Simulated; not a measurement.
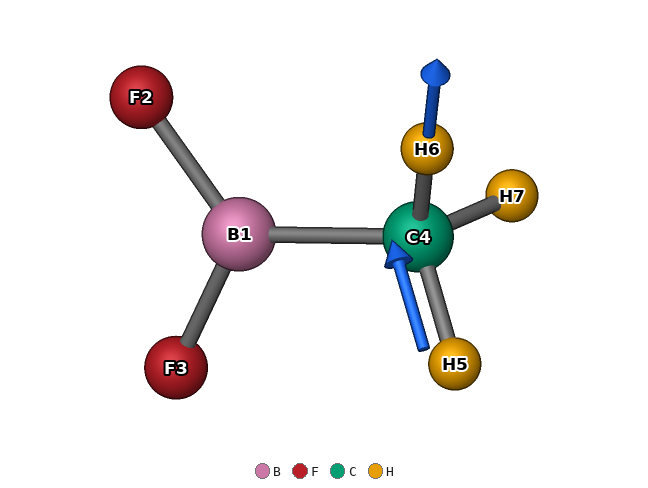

The arrows show one normal mode. Harmonic vibrations computed with RKS PBE0-D4/def2-TZVP at a stationary point of the same level.

What kind of motion is it?

Answer. Mostly out-of-phase stretching of 2 C–H bonds.

Estimate its harmonic wavenumber.

Answer. 3162 cm⁻¹; it is mode 15 of 15 counted from the lowest.

Cost: a run of the PBE0-D4/def2-TZVP vibrational analysis behind this (7 atoms in its input) took 32 s (wall time) on 4 threads of Arm Neoverse V1. The host was shared with other jobs. The program was a development build.
